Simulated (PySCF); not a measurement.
System: C2H10N2OSi2 (SMILES C[SiH2]NC(=O)[SiH2]N).

Input file:

```
{"job": {"kind": "nmr", "xc": "PBE0", "basis": "pcSseg-1"}, "charge": 0, "multiplicity": 1}
C     -2.779573     0.747228    -0.208416
Si    -1.942673    -0.952193    -0.160496
N     -0.260367    -0.822271    -0.669963
C      0.568171    -0.155601     0.158273
O      0.100222     0.317177     1.185586
Si     2.409697     0.054789    -0.294633
N      3.104162     0.553360     1.184497
H     -2.644671     1.226663    -1.175067
H     -2.364465     1.405047     0.548551
H     -3.846492     0.659173    -0.027084
H     -2.487081    -1.836957    -1.201148
H     -1.992796    -1.592375     1.149595
H      0.123489    -1.232802    -1.504759
H      2.985150    -1.230893    -0.703212
H      2.498101     0.995222    -1.424919
H      2.489984     0.941955     1.883474
H      4.032145     0.934508     1.249811
```

Run with:

```sh
OMP_NUM_THREADS=1 python probes_run.py task.json out
```

Geometry: GFN2-xTB.

Computed with PBE0/pcSseg-1, SCF density, gas phase, non-relativistic (PySCF).

> What can the converged electron density and electron localisation function tell about the bonding?

C–O (1.22 Å): the density is about 3.2 e/Å³ at the midpoint; the ELF peaks at about 0.85 between the atoms (a multiple bond).
C–N (1.35 Å): ρ at the midpoint is about 2.4 e/Å³; the ELF peaks at about 0.90 between the atoms (localised, covalent bonding).
C–Si (1.91 Å): the density is about 0.94 e/Å³ at the midpoint; the ELF peaks at about 1 between the atoms: localised, covalent bonding.
N–H (1.01 Å): ρ is about 2.9 e/Å³ halfway; the ELF climbs to about 1 towards the hydrogen, as it does in any bond to H; a covalent bond by its length.

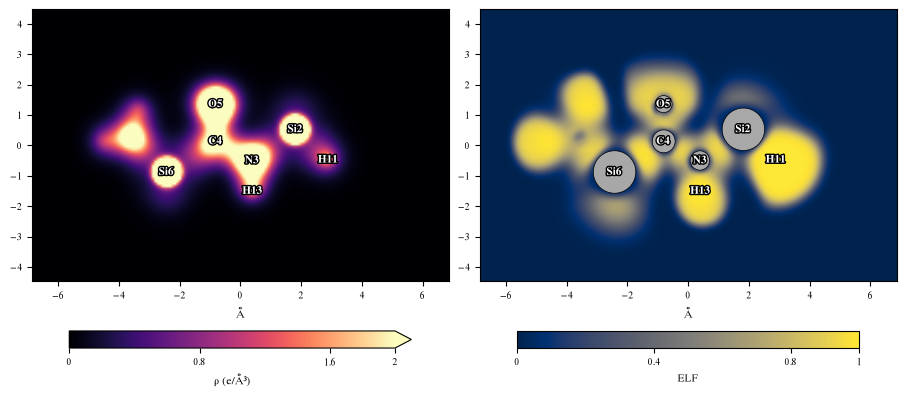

Computed electron density and electron localisation function on the plane of atoms N3, C4 and O5, in this order. Grey discs cover the atomic cores in the ELF map. 

Time and hardware: the PBE0/pcSseg-1 NMR shielding run behind this (17 atoms in its input) took 59 s on one thread of Arm Neoverse N1, with a peak memory of 0.96 GiB. The host was shared with other jobs.
